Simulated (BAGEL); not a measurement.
# C3H3NO (SMILES O=CC1=NC1) at HF/3-21G (density fitting with qzvpp-jkfit)

Aim: the vertical ionisation energy of C3H3NO at HF/3-21G (density fitting with qzvpp-jkfit), from 2 runs. 

The calculation is run with BAGEL 1.2.2.

2 further runs of the same task are left out: 2 set aside as unsound or not needed.

## Step 1: The structure to begin with

C3H3NO has 8 atoms, charge 0, and is taken as a singlet. As SMILES, `O=CC1=NC1`. The coordinates come from a GFN2-xTB relaxation. This is one conformer, not always the lowest.

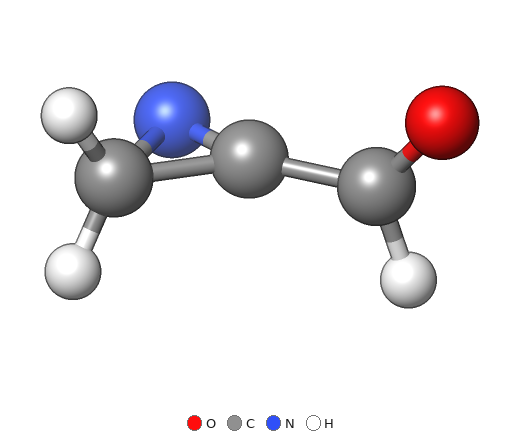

Viewed from a chosen angle; oxygen red, carbon grey, nitrogen blue, hydrogen white.

## Step 2: The energy at HF/3-21G (density fitting with qzvpp-jkfit)

hf.json

```json
{ "bagel": [

{
  "title": "molecule",
  "basis": "3-21g",
  "df_basis": "qzvpp-jkfit",
  "angstrom": true,
  "geometry": [
    { "atom": "O", "xyz": [   -1.327980,    0.319830,    1.955470 ] },
    { "atom": "C", "xyz": [   -1.117020,    0.522100,    0.792710 ] },
    { "atom": "C", "xyz": [   -0.277460,   -0.248410,   -0.081960 ] },
    { "atom": "N", "xyz": [   -0.125750,   -1.112040,   -0.981300 ] },
    { "atom": "C", "xyz": [    1.094810,   -0.369750,   -0.610850 ] },
    { "atom": "H", "xyz": [   -1.550890,    1.394810,    0.253440 ] },
    { "atom": "H", "xyz": [    1.844080,   -0.883960,   -0.024450 ] },
    { "atom": "H", "xyz": [    1.460200,    0.377410,   -1.303060 ] }
  ]
},
{ "title": "hf" },
{ "title": "print", "file": "orbitals.molden", "orbitals": true }

]}
```

Command:

```bash
$ BAGEL_NUM_THREADS=1 BAGEL hf.json > hf.out
```

What it wrote:

```text
* using 1 threads per process

  ===============================================================
  ===============================================================

  *** Geometry ***

  { "atom" : "O", "xyz" : [     -2.509519,      0.604391,      3.695303 ] },
  { "atom" : "C", "xyz" : [     -2.110862,      0.986626,      1.498005 ] },
  { "atom" : "C", "xyz" : [     -0.524323,     -0.469427,     -0.154882 ] },
  { "atom" : "N", "xyz" : [     -0.237633,     -2.101451,     -1.854388 ] },
  { "atom" : "C", "xyz" : [      2.068891,     -0.698726,     -1.154339 ] },
  { "atom" : "H", "xyz" : [     -2.930757,      2.635809,      0.478932 ] },
  { "atom" : "H", "xyz" : [      3.484806,     -1.670442,     -0.046204 ] },
  { "atom" : "H", "xyz" : [      2.759378,      0.713202,     -2.462427 ] },

  Number of auxiliary basis functions:      433

  Since a DF basis is specified, we compute 2- and 3-index integrals:
    o Being stored without compression. Storage requirement is 0.009 GB

  Number of basis functions:       51
  Number of electrons      :       36

    * METHOD: MOLECULE                             0.18

  *** RHF ***

  === Nuclear Repulsion ===
   147.0724901654

      * DIIS with orbital gradients will be used.

  === RHF iteration (3-21g) ===
      0       -242.93314940          0.02998185           0.03
      1       -243.00928611          0.02726440           0.03
      2       -243.13187520          0.00246796           0.03
      3       -243.13538992          0.00082484           0.03
      4       -243.13590858          0.00043675           0.03
      5       -243.13606070          0.00016075           0.03
      6       -243.13607732          0.00006806           0.03
      7       -243.13607920          0.00002814           0.03
      8       -243.13607960          0.00001722           0.03
      9       -243.13607973          0.00000591           0.03
     10       -243.13607975          0.00000238           0.03
     11       -243.13607975          0.00000110           0.03
     12       -243.13607975          0.00000051           0.03
     13       -243.13607975          0.00000029           0.03
     14       -243.13607975          0.00000017           0.03
     15       -243.13607975          0.00000011           0.03
     16       -243.13607975          0.00000006           0.03
     17       -243.13607975          0.00000002           0.03
     18       -243.13607975          0.00000001           0.03
     19       -243.13607975          0.00000001           0.04
    * SCF iteration converged.

    * Permanent dipole moment:
           (   -0.497641,    -0.854833,     0.393108) a.u.

    * METHOD: HF                                   0.77

    * METHOD: PRINT                                0.01

  ===============================================================
```

Wall time 1.2 s (1 thread of Intel Xeon Platinum 8259CL at 2.50GHz (Skylake/Cascade Lake), shared host); peak memory 0.081 GiB.

## Step 3: The doublet cation

job.json

```json
{ "bagel" : [

{
  "title" : "molecule",
  "basis" : "3-21g",
  "df_basis" : "qzvpp-jkfit",
  "angstrom" : true,
  "geometry" : [
    { "atom" : "O", "xyz" : [   -1.327980,    0.319830,    1.955470 ] },
    { "atom" : "C", "xyz" : [   -1.117020,    0.522100,    0.792710 ] },
    { "atom" : "C", "xyz" : [   -0.277460,   -0.248410,   -0.081960 ] },
    { "atom" : "N", "xyz" : [   -0.125750,   -1.112040,   -0.981300 ] },
    { "atom" : "C", "xyz" : [    1.094810,   -0.369750,   -0.610850 ] },
    { "atom" : "H", "xyz" : [   -1.550890,    1.394810,    0.253440 ] },
    { "atom" : "H", "xyz" : [    1.844080,   -0.883960,   -0.024450 ] },
    { "atom" : "H", "xyz" : [    1.460200,    0.377410,   -1.303060 ] }
  ]
},
{
  "title" : "uhf",
  "charge" : 1,
  "nopen" : 1
},
{
  "title" : "print",
  "file" : "orbitals.molden",
  "orbitals" : true
}

]}
```

Command:

```bash
$ BAGEL_NUM_THREADS=1 BAGEL job.json > job.out
```

What it wrote:

```text
* using 1 threads per process

  ===============================================================
  ===============================================================

  *** Geometry ***

  { "atom" : "O", "xyz" : [     -2.509519,      0.604391,      3.695303 ] },
  { "atom" : "C", "xyz" : [     -2.110862,      0.986626,      1.498005 ] },
  { "atom" : "C", "xyz" : [     -0.524323,     -0.469427,     -0.154882 ] },
  { "atom" : "N", "xyz" : [     -0.237633,     -2.101451,     -1.854388 ] },
  { "atom" : "C", "xyz" : [      2.068891,     -0.698726,     -1.154339 ] },
  { "atom" : "H", "xyz" : [     -2.930757,      2.635809,      0.478932 ] },
  { "atom" : "H", "xyz" : [      3.484806,     -1.670442,     -0.046204 ] },
  { "atom" : "H", "xyz" : [      2.759378,      0.713202,     -2.462427 ] },

  Number of auxiliary basis functions:      433

  Since a DF basis is specified, we compute 2- and 3-index integrals:
    o Being stored without compression. Storage requirement is 0.009 GB

  Number of basis functions:       51
  Number of electrons      :       36

    * METHOD: MOLECULE                             0.18

  *** Open-shell HF ***

  === Nuclear Repulsion ===
   147.0724901654

      * DIIS with orbital gradients will be used.

  === UHF iteration (3-21g) ===
      0       -242.52917088          0.06161546           0.06
      1       -242.57928682          0.06583973           0.06
      2       -242.60253622          0.06284587           0.06
      3       -242.76874201          0.00388121           0.06
      4       -242.77303436          0.00248459           0.06
      5       -242.77617576          0.00224462           0.06
      6       -242.77941213          0.00138603           0.06
      7       -242.78191040          0.00098247           0.06
      8       -242.78359209          0.00076808           0.06
      9       -242.78517069          0.00047647           0.06
     10       -242.78614065          0.00031793           0.06
     11       -242.78680291          0.00028515           0.06
     12       -242.78730201          0.00023612           0.06
     13       -242.78808713          0.00020617           0.06
     14       -242.78896088          0.00019083           0.06
     15       -242.78913135          0.00014107           0.06
     16       -242.78920222          0.00005412           0.06
     17       -242.78920586          0.00002778           0.06
     18       -242.78920699          0.00001818           0.06
     19       -242.78920717          0.00001642           0.07
     20       -242.78920791          0.00001400           0.07
     21       -242.78920831          0.00001207           0.07
     22       -242.78920830          0.00001052           0.06
     23       -242.78920844          0.00000915           0.06
     24       -242.78920870          0.00000669           0.06
     25       -242.78920895          0.00000493           0.06
     26       -242.78920907          0.00000299           0.08
     27       -242.78920910          0.00000185           0.06
     28       -242.78920912          0.00000138           0.06
     29       -242.78920913          0.00000096           0.06
     30       -242.78920914          0.00000067           0.06
     31       -242.78920914          0.00000059           0.06
     32       -242.78920915          0.00000046           0.06
     33       -242.78920915          0.00000034           0.06
     34       -242.78920915          0.00000028           0.06
     35       -242.78920915          0.00000025           0.06
     36       -242.78920915          0.00000016           0.06
     37       -242.78920915          0.00000009           0.06
     38       -242.78920915          0.00000006           0.06
     39       -242.78920915          0.00000005           0.06
     40       -242.78920915          0.00000003           0.06
     41       -242.78920915          0.00000003           0.06
     42       -242.78920915          0.00000002           0.06
     43       -242.78920915          0.00000001           0.06
     44       -242.78920915          0.00000001           0.06
     45       -242.78920915          0.00000001           0.06
    * SCF iteration converged.

    * S^2 (UHF) is 1.1626

    * Permanent dipole moment:
           (   -1.229556,    -0.191217,     1.465681) a.u.

    * METHOD: UHF                                  2.97

    * METHOD: PRINT                                0.01

  ===============================================================
```

It took 3.6 s on 1 thread of Intel Xeon Platinum 8259CL at 2.50GHz (Skylake/Cascade Lake), shared host; peak memory 0.081 GiB.

## Step 4: Outcome

Level: HF/3-21G (density fitting with qzvpp-jkfit).

| quantity | value |
| --- | --- |
| singlet C3H3NO: total energy | -243.13608 Eh |
| singlet C3H3NO: dipole moment | 2.71 D |
| singlet C3H3NO: HOMO energy | -11.11 eV |
| singlet C3H3NO: LUMO energy | 2.90 eV |
| singlet C3H3NO: HOMO–LUMO gap | 14.01 eV |
| doublet cation: total energy | -242.78921 Eh |
| doublet cation: ⟨S²⟩ | 1.163 |
| vertical ionisation energy (to the doublet cation) | 9.439 eV |

The vertical ionisation energy comes to 9.44 eV (218 kcal/mol). −ε(HOMO) before ionisation, 11.11 eV, is 1.67 eV above this ionisation energy. ⟨S²⟩ (doublet cation) is 1.16 where a pure doublet has 0.75: the reference is spin-contaminated.
